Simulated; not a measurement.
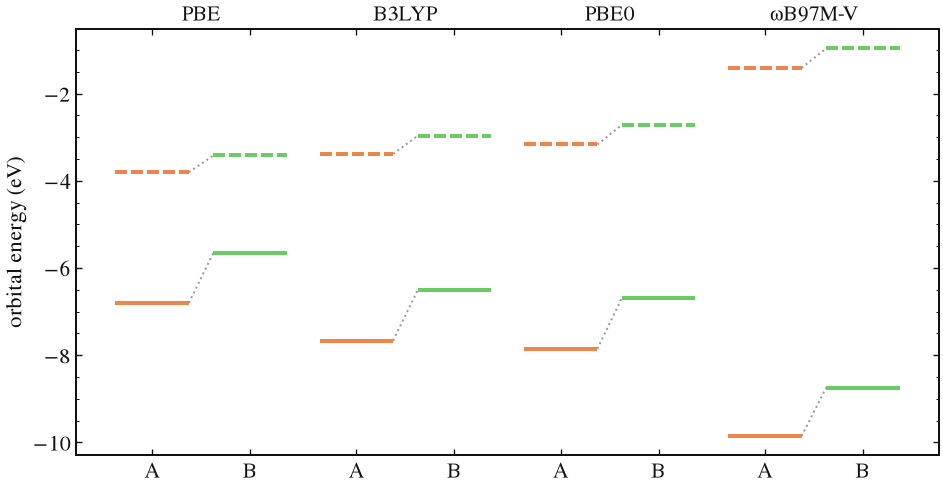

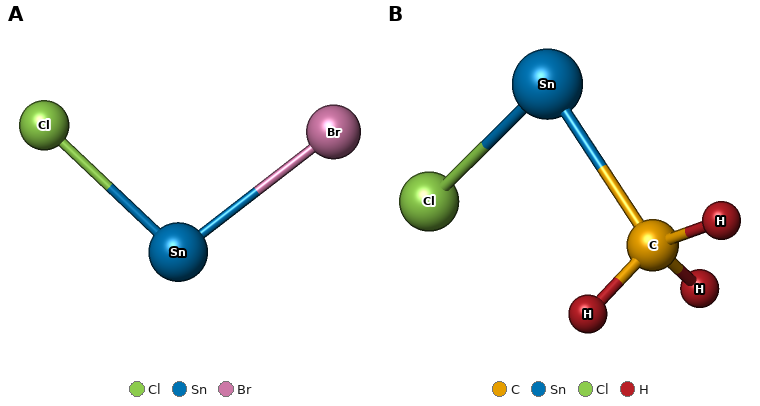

One change: A, SnBrCl (SMILES [Cl][Sn][Br]), becomes B, CH₃ClSn (SMILES [CH3][Sn][Cl]). Br on Sn is replaced by CH₃. HOMO (solid) and LUMO (dashed) computed in def2-TZVPP at PBE0-D4/def2-TZVP geometries, both minima by their frequencies, gas phase.

Q: What does the change do to HOMO and LUMO?

A: PBE: the HOMO rises by 1.14 eV, the LUMO rises by 0.38 eV, and the separation goes from 3.00 to 2.23 eV. B3LYP: the HOMO rises by 1.15 eV, the LUMO rises by 0.42 eV, and the separation goes from 4.28 to 3.54 eV. PBE0: the HOMO rises by 1.17 eV, the LUMO rises by 0.45 eV, and the separation goes from 4.69 to 3.97 eV. ωB97M-V: the HOMO rises by 1.11 eV, the LUMO rises by 0.45 eV, and the separation goes from 8.44 to 7.78 eV.

Q: Do the functionals agree on the effect?

A: They agree on the direction for both levels; the HOMO shift lies between 1.11 and 1.17 eV and the LUMO shift between 0.38 and 0.45 eV, while the separations themselves differ by up to 5.5 eV between functionals.

Caveats: core potentials past krypton; spin-orbit coupling is left out, and with Sn it can shift these values.
